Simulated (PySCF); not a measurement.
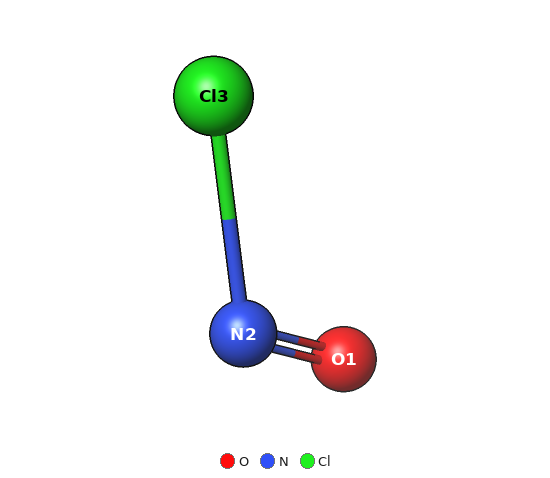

Computed geometry: PBE0-D3(BJ)/def2-SVP optimisation. No frequency run is at hand to confirm it as a minimum. Electric field gradients from the ground-state density, PBE/pcJ-1 (PySCF 2.14.0), non-relativistic apart from any core potentials.

Give the largest field-gradient component, the quadrupole coupling constant and the asymmetry for 17O at O1 (Q = −25.6 mb), 14N at N2 (Q = 20.44 mb), 35Cl at Cl3 (Q = −81.7 mb).

```
atom  V_zz (a.u.)  e²qQ/h (MHz)     η
  O1       −1.424          8.57  0.48
  N2       −1.059         −5.09  0.39
 Cl3        2.597         −49.8  0.62
```

The PBE/pcJ-1 indirect spin-spin coupling run behind this (3 atoms in its input) took 3 s of wall time on one thread of Intel Xeon Platinum 8488C, with a peak memory of 0.29 GiB. The host was shared, so the time is rough.
